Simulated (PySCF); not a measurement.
Run report: C₆H₁₂S, excited-state calculation

The run: excited-state calculation of C₆H₁₂S. Method and program: TDA PBE0/def2-SVPD, vertical, gas phase, core orbitals frozen in the response (PySCF 2.14.0).

The geometry comes from this level: GFN2-xTB. It belongs to a series of runs on one base structure; here: PBE0/def2-SVPD; 3 states, TDA; grid level 4.

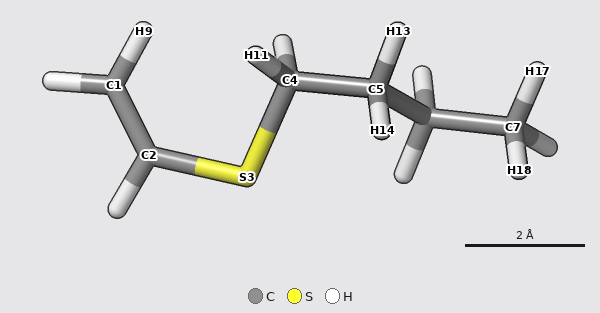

Fig. 1: The input geometry (stick view, seen at an oblique angle; atoms are numbered from 1 in the order of the input). Bond lengths as drawn: C–C 1.32 to 1.53 Å, C–H 1.08 to 1.09 Å and C–S 1.75 to 1.83 Å.

### Input
```
{"job": {"kind": "uv", "xc": "PBE0", "basis": "def2-SVPD", "nstates": 3, "ntriplets": 2, "tda": true, "grid": 4}, "charge": 0, "multiplicity": 1}
C      3.568583     0.496972     0.441262
C      3.010877     0.080441    -0.684310
S      1.315529    -0.015743    -1.088026
C      0.491834     0.605085     0.424003
C     -1.017936     0.600598     0.241773
C     -1.582994    -0.811579     0.108695
C     -3.091431    -0.799000    -0.099001
H      4.639593     0.498583     0.545825
H      3.005868     0.846355     1.288149
H      3.602519    -0.265847    -1.518224
H      0.859313     1.617154     0.597790
H      0.787143    -0.045254     1.248360
H     -1.470428     1.095382     1.105598
H     -1.274128     1.179960    -0.648139
H     -1.342994    -1.381865     1.009163
H     -1.103609    -1.306203    -0.738058
H     -3.589237    -0.314973     0.738670
H     -3.345362    -0.257354    -1.007266
H     -3.472944    -1.813463    -0.186352
```

The first line tells a small driver script what to run in PySCF; the rest is the geometry in Å.

Run on 1 CPU thread, shared host.

Launch command:
```bash
OMP_NUM_THREADS=1 python <driver script> task.json out
```

### What the program printed
```
coarse grid: 15584 points
cycle   1  E = -633.2071578111  dE =  5.410e-01  |g| = 3.910e-01  |ddm| = 5.980e+00
cycle   2  E = -633.2006722749  dE =  6.486e-03  |g| = 4.328e-01  |ddm| = 1.286e+00
cycle   3  E = -633.2502149902  dE = -4.954e-02  |g| = 6.207e-02  |ddm| = 6.334e-01
cycle   4  E = -633.2510514588  dE = -8.365e-04  |g| = 3.490e-02  |ddm| = 1.695e-01
cycle   5  E = -633.2513800729  dE = -3.286e-04  |g| = 7.483e-03  |ddm| = 5.840e-02
cycle   6  E = -633.2513940183  dE = -1.395e-05  |g| = 1.703e-03  |ddm| = 1.559e-02
cycle   7  E = -633.2513947133  dE = -6.950e-07  |g| = 4.688e-04  |ddm| = 4.197e-03
final grid: 388840 points
cycle   8  E = -633.3243289858  dE = -6.049e-05  |g| = 1.022e-02  |ddm| = 1.689e-01
cycle   9  E = -633.3243148283  dE =  1.416e-05  |g| = 1.247e-02  |ddm| = 3.626e-02
cycle  10  E = -633.3243565148  dE = -4.169e-05  |g| = 1.101e-03  |ddm| = 2.014e-02
cycle  11  E = -633.3243568569  dE = -3.420e-07  |g| = 3.574e-04  |ddm| = 2.962e-03
cycle  12  E = -633.3243568872  dE = -3.036e-08  |g| = 1.178e-04  |ddm| = 6.422e-04
cycle  13  E = -633.3243568907  dE = -3.414e-09  |g| = 3.109e-05  |ddm| = 2.914e-04
cycle  14  E = -633.3243568909  dE = -2.440e-10  |g| = 6.397e-06  |ddm| = 6.556e-05
```

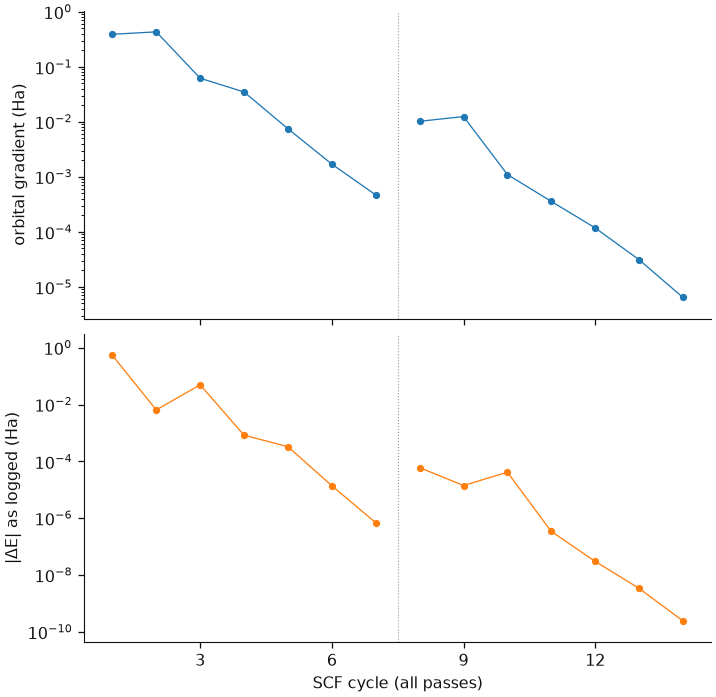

Fig. 2: Convergence of the self-consistent field: orbital gradient and size of the energy change against the SCF cycle. The dotted line marks the change from a coarse to the final integration grid. The first 7 cycles use a coarse grid, the final grid takes over at cycle 8, and the field converges after 14 cycles in all.

```
converged SCF energy = -633.3243568909

Static polarisability (au): isotropic 96.566, principal 74.525 88.864 126.308

Singlet excitations
state   eV       nm        f      main configurations
  1   5.3762    230.6   0.00520   H->L+1 0.82
  2   5.9141    209.6   0.05234   H->L+3 0.51, H->L+2 0.31, H->L 0.14
  3   5.9526    208.3   0.27708   H->L 0.63, H->L+3 0.16, H->L+1 0.09

Triplet excitations (Tamm-Dancoff, eV): 3.8840 5.0089
```

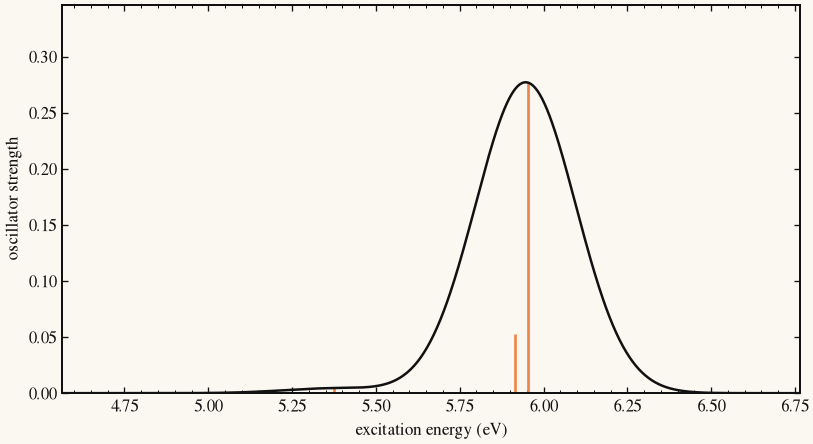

Fig. 3: Computed excitations as sticks (degenerate states added up, dark ones marked on the axis), with a Gaussian envelope of 0.35 eV full width at half maximum, scaled to the tallest. Of the 3 states the lowest lies at 5.38 eV (f = 0.005); the strongest line is at 5.95 eV, or 208 nm (f = 0.277).

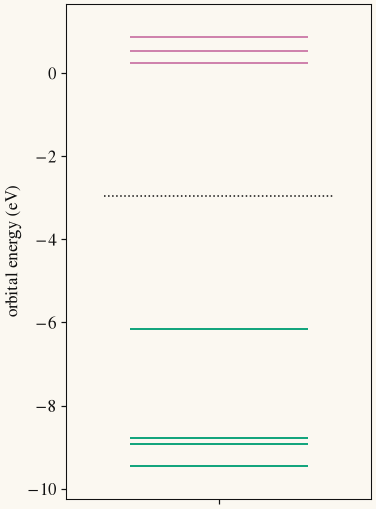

Fig. 4: Orbital energies near the frontier; the dotted line parts filled from empty levels, and levels within 0.02 eV of each other stand side by side. Highest filled −6.17 eV, lowest empty 0.24 eV, 6.41 eV apart.

### Summary

```csv
quantity,value
outcome,converged
total energy,−633.324357 hartree
HOMO,−6.17 eV
LUMO,0.24 eV
dipole moment,1.29 D
mean polarisability,96.57 a.u.
lowest singlet excitation,5.38 eV
wall time,89 s
peak memory,0.98 GiB
```

Settings chosen away from the usual ones: PBE0/def2-SVPD; 3 states, TDA; grid level 4.

Hardware: one thread of Arm Neoverse N1. The machine was shared with other jobs.
